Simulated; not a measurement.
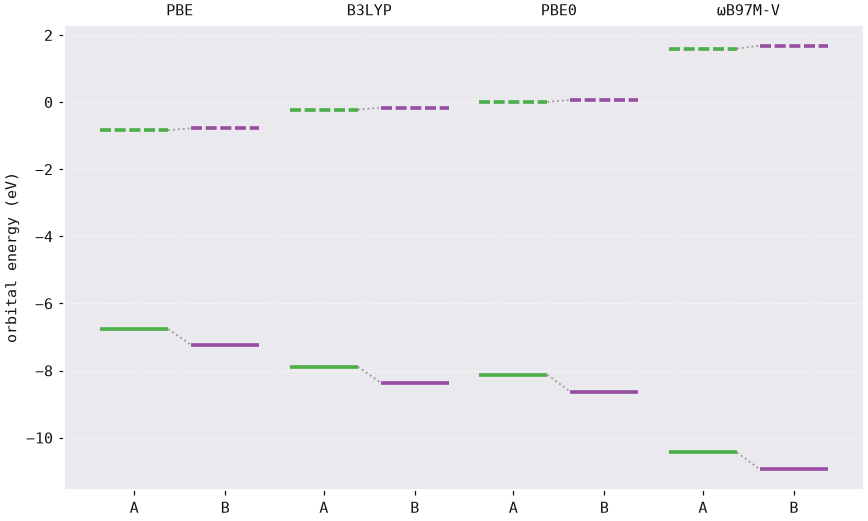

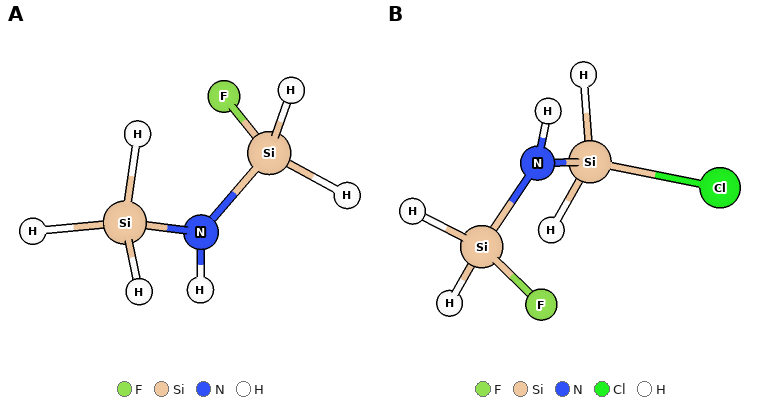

One change: A, Si₂NH₆F (SMILES F[SiH2]N[SiH3]), becomes B, Si₂NH₅ClF (SMILES F[SiH2]N[SiH2]Cl). H on Si is replaced by Cl. HOMO (solid) and LUMO (dashed) computed in def2-TZVPP at PBE0-D4/def2-TZVP geometries, both minima by their frequencies, gas phase. Empty levels above zero depend strongly on the basis.

What does the change do to HOMO and LUMO?

Answer. PBE: the HOMO falls by 0.47 eV, the LUMO rises by 0.06 eV, and the separation goes from 5.93 to 6.45 eV. B3LYP: the HOMO falls by 0.47 eV, the LUMO rises by 0.06 eV, and the separation goes from 7.67 to 8.20 eV. PBE0: the HOMO falls by 0.50 eV, the LUMO rises by 0.06 eV, and the separation goes from 8.13 to 8.69 eV. ωB97M-V: the HOMO falls by 0.50 eV, the LUMO rises by 0.09 eV, and the separation goes from 12.04 to 12.62 eV.

Do the functionals agree on the effect?

Answer. They agree on the direction for both levels; the HOMO shift lies between −0.50 and −0.47 eV and the LUMO shift between 0.06 and 0.09 eV, while the separations themselves differ by up to 6.2 eV between functionals.

Known limits of this run: one conformer of each flexible molecule.
